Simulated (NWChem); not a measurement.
# Energy and gradient calculation, with input and output: SiH$_{2}$SF (part 1 of 3)

SiH$_{2}$SF, multiplicity 2, SMILES F[SiH]S, computed with B97-1/cc-pVDZ-DK, ROKS, DKH3 (NWChem 7.3.0).

The geometry comes from this level: PBE0-D4/def2-TZVP.

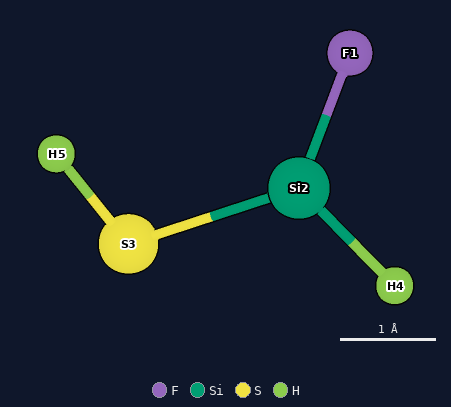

*The structure (ball-and-stick view, seen at a tilt; atoms are numbered from 1 in the order of the input).*

Bond lengths as drawn: F–Si 1.60 Å, H–S 1.34 Å, H–Si 1.49 Å and S–Si 2.12 Å.

Key numbers

```json
{"quantity": "outcome", "value": "converged"}
{"quantity": "total energy", "value": "−790.450161 hartree"}
{"quantity": "basis functions", "value": "60"}
{"quantity": "largest force", "value": "1.989 eV/Å"}
{"quantity": "hardware", "value": "1 thread of AMD EPYC (Zen 3), 192 GiB of memory available, shared host"}
{"quantity": "wall time", "value": "2.2 min"}
{"quantity": "peak memory", "value": "0.11 GiB"}
```

Input file
```
start sp
memory stack 880 mb heap 220 mb global 1100 mb

geometry noautosym nocenter noautoz
   load sp.xyz
end

basis "ao basis" spherical bse
   * library cc-pVDZ-DK
end

relativistic
   douglas-kroll dk3
end

dft
   xc becke97-1
   mult 2
   rodft
   cgmin
   grid fine
   convergence energy 1e-06
   iterations 150
end

task dft gradient
```

File sp.xyz
```
5

F     -1.242300    -0.527200     1.134200
Si    -0.629400    -0.168000    -0.303300
S      1.400700     0.438500    -0.191800
H     -0.621800    -1.416500    -1.115500
H      1.142700     1.599500     0.435000
```

Launch command:
```bash
nwchem sp.nw > sp.out
```

The program's output
```
Northwest Computational Chemistry Package (NWChem) 7.3.0
             --------------------------------------------------------

           Job information
           ---------------

    nwchem branch   = 7.3.0
    use scalapack   = T
    input           = sp.nw
    prefix          = sp.
    data base       = ./sp.db
    status          = startup
    nproc           =        1

           Memory information
           ------------------

    heap     =     28835834 doubles =      220.0 Mbytes
    stack    =    115343359 doubles =      880.0 Mbytes
    global   =    144179200 doubles =     1100.0 Mbytes (distinct from heap & stack)
    total    =    288358393 doubles =     2200.0 Mbytes
    verify   = yes
    hardfail = no

           Directory information
           ---------------------

  0 permanent = .
  0 scratch   = .

                                NWChem Input Module
                                -------------------

 Scaling coordinates for geometry "geometry" by  1.889725989
 (inverse scale =  0.529177249)

                             Geometry "geometry" -> ""
                             -------------------------

 Output coordinates in angstroms (scale by  1.889725989 to convert to a.u.)

  No.       Tag          Charge          X              Y              Z
 ---- ---------------- ---------- -------------- -------------- --------------
    1 F                    9.0000    -1.24230000    -0.52720000     1.13420000
    2 Si                  14.0000    -0.62940000    -0.16800000    -0.30330000
    3 S                   16.0000     1.40070000     0.43850000    -0.19180000
    4 H                    1.0000    -0.62180000    -1.41650000    -1.11550000
    5 H                    1.0000     1.14270000     1.59950000     0.43500000

      Atomic Mass
      -----------

      F                 18.998400
      Si                27.976930
      S                 31.972070
      H                  1.007825

 Effective nuclear repulsion energy (a.u.)     142.4844150192

            Nuclear Dipole moment (a.u.)
            ----------------------------
        X                 Y               Z
 ---------------- ---------------- ----------------
     5.5554164612     0.1931299960     4.1806408045

            XYZ format geometry
            -------------------
     5
 geometry
 F                    -1.24230000    -0.52720000     1.13420000
 Si                   -0.62940000    -0.16800000    -0.30330000
 S                     1.40070000     0.43850000    -0.19180000
 H                    -0.62180000    -1.41650000    -1.11550000
 H                     1.14270000     1.59950000     0.43500000

 ==============================================================================
                                internuclear distances
 ------------------------------------------------------------------------------
       center one      |      center two      | atomic units |  angstroms
 ------------------------------------------------------------------------------
    2 Si               |   1 F                |     3.03010  |     1.60346
    3 S                |   2 Si               |     4.00942  |     2.12169
    4 H                |   2 Si               |     2.81466  |     1.48946
    5 H                |   3 S                |     2.54051  |     1.34438
 ------------------------------------------------------------------------------
                         number of included internuclear distances:          4
 ==============================================================================

 ==============================================================================
                                 internuclear angles
 ------------------------------------------------------------------------------
        center 1       |       center 2       |       center 3       |  degrees
 ------------------------------------------------------------------------------
    1 F                |   2 Si               |   3 S                |   112.50
    1 F                |   2 Si               |   4 H                |   107.64
    3 S                |   2 Si               |   4 H                |   105.27
    2 Si               |   3 S                |   5 H                |    95.03
 ------------------------------------------------------------------------------
                            number of included internuclear angles:          4
 ==============================================================================

 Summary of "ao basis" -> "" (spherical)
 ------------------------------------------------------------------------------
       Tag                 Description            Shells   Functions and Types
 ---------------- ------------------------------  ------  ---------------------
 *                         cc-pVDZ-DK                 on all atoms

Douglas-Kroll integrals are switched on !

Integrals for the no-pair equation with
Douglas-Kroll Hamiltonian correct to third order in the external potential
will be computed (3rd-order Douglas-Kroll).

                                 NWChem DFT Module
                                 -----------------

                      Basis "ao basis" -> "ao basis" (spherical)
                      -----
  [basis functions not shown]

 Summary of "ao basis" -> "ao basis" (spherical)
 ------------------------------------------------------------------------------
       Tag                 Description            Shells   Functions and Types
 ---------------- ------------------------------  ------  ---------------------
 F                         cc-pVDZ-DK                6       14   3s2p1d
 Si                        cc-pVDZ-DK                8       18   4s3p1d
 S                         cc-pVDZ-DK                8       18   4s3p1d
 H                         cc-pVDZ-DK                3        5   2s1p

 Summary of "ao basis" -> "ao basis" (spherical)
 ------------------------------------------------------------------------------
       Tag                 Description            Shells   Functions and Types
 ---------------- ------------------------------  ------  ---------------------
 F                         cc-pVDZ-DK                6       14   3s2p1d
 Si                        cc-pVDZ-DK                8       18   4s3p1d
 S                         cc-pVDZ-DK                8       18   4s3p1d
 H                         cc-pVDZ-DK                3        5   2s1p

  Caching 1-el integrals

            General Information
            -------------------
          SCF calculation type: DFT
          Wavefunction type:  restricted open shell.
          No. of atoms     :     5
          No. of electrons :    41
           Alpha electrons :    21
            Beta electrons :    20
          Charge           :     0
          Spin multiplicity:     2
          Use of symmetry is: off; symmetry adaption is: off
          Maximum number of iterations: 150
          AO basis - number of functions:    60
                     number of shells:    28
          Convergence on energy requested:  1.00D-06
          Convergence on density requested:  1.00D-05
          Convergence on gradient requested:  5.00D-04

              XC Information
              --------------
                  Becke 1997-1 Method XC Potential
                     Hartree-Fock (Exact) Exchange  0.210
                  Becke 1997-1 Exchange Functional  1.000
                Becke 1997-1 Correlation Potential  1.000

             Grid Information
             ----------------
          Grid used for XC integration:  fine
          Radial quadrature: Mura-Knowles
          Angular quadrature: Lebedev.
          Tag              B.-S. Rad. Rad. Pts. Rad. Cut. Ang. Pts.
          ---              ---------- --------- --------- ---------
          F                   0.50       70          10.0       590
          Si                  1.10      123           9.0       770
          S                   1.00      123           9.0       770
          H                   0.35       60          11.0       590
          Grid pruning is: on
          Number of quadrature shells:   436
          Spatial weights used:  Erf1

          Convergence Information
          -----------------------
          Convergence aids based upon iterative change in
          total energy or number of iterations.
          Levelshifting, if invoked, occurs when the
          HOMO/LUMO gap drops below (HL_TOL):  1.00D-02
          DIIS, if invoked, will attempt to extrapolate
          using up to (NFOCK): 10 stored Fock matrices.

                    Damping( 0%)  Levelshifting(0.5)       DIIS
                  --------------- ------------------- ---------------
          dE  on:    start            ASAP                start
          dE off:    2 iters        150 iters           150 iters

      Screening Tolerance Information
      -------------------------------
          Density screening/tol_rho:  1.00D-10
          AO Gaussian exp screening on grid/accAOfunc:  14
          CD Gaussian exp screening on grid/accCDfunc:  20
          XC Gaussian exp screening on grid/accXCfunc:  20
          Schwarz screening/accCoul:  1.00D-08

      Superposition of Atomic Density Guess
      -------------------------------------

 Sum of atomic energies:        -786.30707116

      Non-variational initial energy
      ------------------------------

 Total energy =    -789.018165
 1-e energy   =   -1376.120535
 2-e energy   =     444.617955
 HOMO         =      -0.137971
 LUMO         =       0.084824

 ----------------------------------------------
         Quadratically convergent ROKS

 Convergence threshold     :          5.000E-04
 Maximum no. of iterations :          150
 Final Fock-matrix accuracy:          1.000E-08
 ----------------------------------------------

 Grid_pts file          = ./sp.gridpts.0
 Record size in doubles =  12289        No. of grid_pts per rec  =   3070
 Max. records in memory =    122        Max. recs in file   = *********

              iter       energy          gnorm     gmax       time
             ----- ------------------- --------- --------- --------
                 1     -790.3865692139  9.75D-01  2.61D-01     10.5
                 2     -790.4419947855  3.86D-01  1.06D-01     25.0
                 3     -790.4490734133  1.02D-01  2.09D-02     34.9
                 4     -790.4501461694  8.41D-03  1.80D-03     44.8
                 5     -790.4501605776  9.78D-04  2.13D-04     58.6
                 6     -790.4501607400  1.23D-04  3.01D-05     68.6

         Total DFT energy =     -790.450160739982
      One electron energy =    -1377.863768437100
           Coulomb energy =      491.070816728988
    Exchange-Corr. energy =      -46.141624051105
 Nuclear repulsion energy =      142.484415019234

 Numeric. integr. density =       41.000000093026

     Total iterative time =     63.2s

                       DFT Final Molecular Orbital Analysis
                       ------------------------------------

 Vector    1  Occ=2.000000D+00  E=-8.917740D+01
              MO Center=  1.4D+00,  4.4D-01, -1.9D-01, r^2= 3.5D-03
   Bfn.  Coefficient  Atom+Function         Bfn.  Coefficient  Atom+Function
  ----- ------------  ---------------      ----- ------------  ---------------
    33      0.999996  3 S  s

 Vector    2  Occ=2.000000D+00  E=-6.636403D+01
              MO Center= -6.3D-01, -1.7D-01, -3.0D-01, r^2= 4.6D-03
   Bfn.  Coefficient  Atom+Function         Bfn.  Coefficient  Atom+Function
  ----- ------------  ---------------      ----- ------------  ---------------
    15      0.999990  2 Si s

 Vector    3  Occ=2.000000D+00  E=-2.473207D+01
              MO Center= -1.2D+00, -5.3D-01,  1.1D+00, r^2= 1.2D-02
   Bfn.  Coefficient  Atom+Function         Bfn.  Coefficient  Atom+Function
  ----- ------------  ---------------      ----- ------------  ---------------
     1      1.002729  1 F  s

 Vector    4  Occ=2.000000D+00  E=-8.020119D+00
              MO Center=  1.4D+00,  4.4D-01, -1.9D-01, r^2= 7.6D-02
   Bfn.  Coefficient  Atom+Function         Bfn.  Coefficient  Atom+Function
  ----- ------------  ---------------      ----- ------------  ---------------
    34      1.013864  3 S  s

 Vector    5  Occ=2.000000D+00  E=-5.923324D+00
              MO Center=  1.4D+00,  4.4D-01, -1.9D-01, r^2= 6.8D-02
   Bfn.  Coefficient  Atom+Function         Bfn.  Coefficient  Atom+Function
  ----- ------------  ---------------      ----- ------------  ---------------
    38      0.882114  3 S  py                39      0.446001  3 S  pz
    37      0.158709  3 S  px

 Vector    6  Occ=2.000000D+00  E=-5.920412D+00
              MO Center=  1.4D+00,  4.4D-01, -1.9D-01, r^2= 6.8D-02
   Bfn.  Coefficient  Atom+Function         Bfn.  Coefficient  Atom+Function
  ----- ------------  ---------------      ----- ------------  ---------------
    37      0.987522  3 S  px

 Vector    7  Occ=2.000000D+00  E=-5.915404D+00
              MO Center=  1.4D+00,  4.4D-01, -1.9D-01, r^2= 6.8D-02
   Bfn.  Coefficient  Atom+Function         Bfn.  Coefficient  Atom+Function
  ----- ------------  ---------------      ----- ------------  ---------------
    39      0.889627  3 S  pz                38     -0.456814  3 S  py
```
